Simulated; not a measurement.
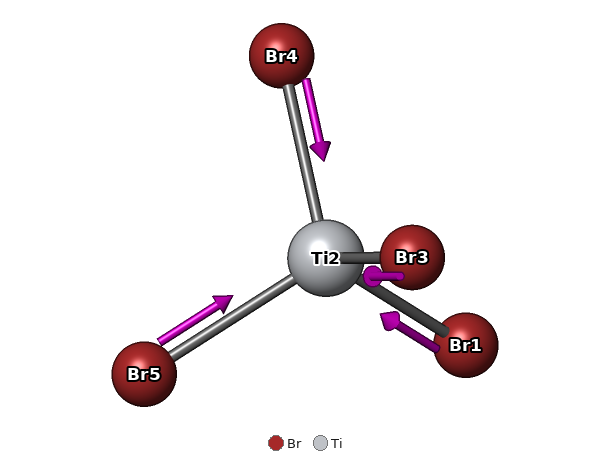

The arrows show one normal mode. Charge 0, singlet. Harmonic vibrations computed with RKS PBE0-D4/def2-TZVP at a stationary point of the same level.

Question: Describe the motion.

Answer: Mostly in-phase stretching of 4 Ti–Br bonds.

Question: Estimate its harmonic wavenumber.

Answer: 238 cm⁻¹; it is mode 6 of 9 counted from the lowest.

The PBE0-D4/def2-TZVP vibrational analysis behind this (5 atoms in its input) took 64 s on one NVIDIA H100 GPU, with 2 threads of AMD EPYC 7R13. The host and GPU were shared, so the time is rough. The program was a development build.
